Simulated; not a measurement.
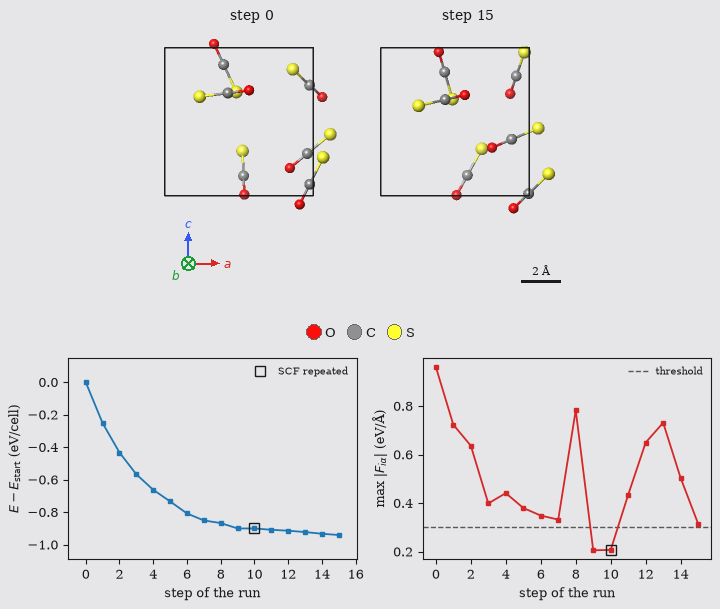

First and last geometry of a relaxation of an amorphous cell of composition CSO, with the history of the run. The picture is a ball-and-stick view of the cell of the calculation, seen along the b axis.

The cell holds 6 OCS. The run prepares the start of a later molecular dynamics calculation, from a guessed geometry.

The calculation used DFT PBE, scalar-relativistic, plane waves, PAW. Settings: plane-wave cutoff 420 eV; k-point mesh 1 × 1 × 1; occupations fermi dirac; smearing width 0.02 eV; no spin polarisation; atoms relaxed in a fixed cell; force threshold 0.3 eV/Å; at most 15 steps.

Did the run converge, and what did it change?

The relaxation stopped without meeting its thresholds, so the last structure isn't shown to be converged. It used up its limit of 15 steps. After 14 accepted moves (15 points after the start) the energy has fallen by 0.940 eV per cell of the calculation. Largest force component: 0.96 eV/Å at the start, 0.32 eV/Å at the end. 1 step only repeated the SCF at the same geometry. The forces were under the threshold at step 9 (counted from 0), but the run went on from there. The largest moves, 1.46 Å, are those of O atoms. Largest moves by element: O 1.46 Å, S 1.41 Å, C 1.05 Å. The cell doesn't change. Near-neighbour distances that change, for instance: C–O 1.179 → 1.171 Å, C–S 1.565 → 1.572 Å. Cost: 44 s on 1 thread of Arm Neoverse V1 (shared host), peak memory 0.43 GiB.

Limits of the set-up: the periodic images lie only 7.7 Å apart, so the values are limited by the cell's size.
